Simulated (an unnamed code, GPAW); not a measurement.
## 2H-NbSSe under Y2NS2 MXene, AA: dipole along the normal against field, fitted and tested on a withheld row

System: 2H-NbSSe under Y2NS2 MXene, AA, 1 Se, 1 Nb, 3 S, 2 Y and 1 N in the cell. Cell as run: a = 3.613, b = 3.613, c = 25.094 Å, angles 90.0, 90.0, 120.0°, 8 atoms.

Method: unnamed-code plane waves; layer without images along its normal, relaxation of atoms and in-plane cell, with D3(BJ) dispersion; induced dipole against applied field (GPAW 26.7.0 and the unnamed code). Settings shared by all rows: cutoff 500 eV. The levels nearest the Fermi level on the mesh lie 0.587 eV apart, so the slab is gapped there: the smearing puts the Fermi level inside the gap, and from either face the ionisation energy is the work function plus 0.29 eV. Both are Kohn-Sham levels on the mesh, and semilocal gaps are too small, so the affinity tends to come out too large and the ionisation energy too small. The layer's cell and atoms come from the relaxation; spin-orbit coupling and temperature are left out.

Results; the value marked ? is withheld:

| field (V/Å) | dipole along the normal (e·Å) |
| --- | --- |
| -0.2 | -0.2488 |
| -0.1 | -0.1710 |
| -0.05 | -0.1321 |
| 0 | -0.0929 |
| 0.05 | -0.0542 |
| 0.1 | -0.0151 |
| 0.2 | 0.0630 |
| 0.3 | ? |

What dipole along the normal should the row at field = 0.3 V/Å hold? Fit a suitable law to the other rows.

**Law.** In a weak field the induced dipole is proportional to the field, so the points should lie on a straight line whose intercept is the permanent dipole. In symbols, p = c0 + c1 F, with dipole along the normal in e·Å.

**Fit.** Least squares on 7 rows: the means are -3.9651e-18 for F and -0.0930143 for the value; the sums about the means are Sxx = 0.105 and Sxy = 0.081845. So c1 = Sxy/Sxx = 0.779476 and c0 = -0.0930143 − c1 × (-3.9651e-18) = -0.093014.

```
field (V/Å)  computed       fit  computed − fit
       -0.2   -0.2488  -0.24891         0.00011
       -0.1   -0.1710  -0.17096        -0.00004
      -0.05   -0.1321  -0.13199        -0.00011
          0   -0.0929  -0.09301         0.00011
       0.05   -0.0542  -0.05404        -0.00016
        0.1   -0.0151  -0.01507        -0.00003
        0.2    0.0630   0.06288         0.00012
```

The slope, 0.779 e Å²/V, is the response of the cell; times 14.40 eV Å it is a polarisability volume α of 11.2 Å³. Over the cell's area of 11.3 Å², 4πα/A = 12.5 Å, which in a slab model is d (1 − 1/ε).

**Prediction.** At field = 0.3 V/Å the law predicts 0.14083 e·Å. The computed value is 0.1411 e·Å, 0.00027 above the prediction (0.2 % of it). The row lies beyond the fitted rows, so this is an extrapolation. The miss is 2.5 times the rms residual of the fit, 0.00011.

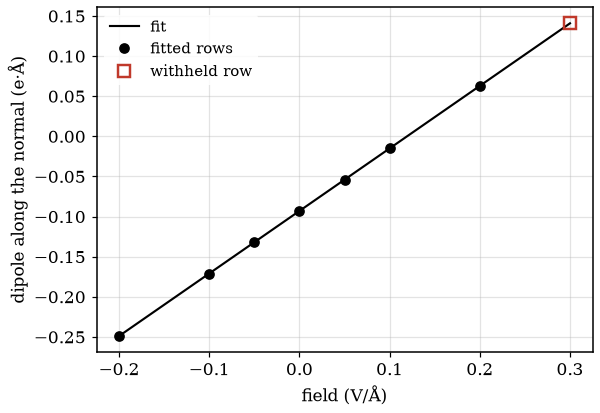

The rows, the fitted law and the withheld row.

Wall times in the study that this comes from, which may hold more runs than are used here (GPAW, whole script, PBE, Y2NbSeS3N, 8 atoms, k-mesh 9×9, cutoff 500 eV): 8 runs, 1.8 to 5.3 min each, on 1 thread of Intel Xeon Platinum 8375C at 2.90GHz (Ice Lake), shared host.

[Logs are printed without paths, hosts, clocks, repeated set-up lines and the standing remarks that a program may print on its own settings, such as how far it seeks lower states.]

[Hosts, paths, dates, database ids (printed as entryN), source tags and the programs' standing remarks are cut or masked in the printed files.]
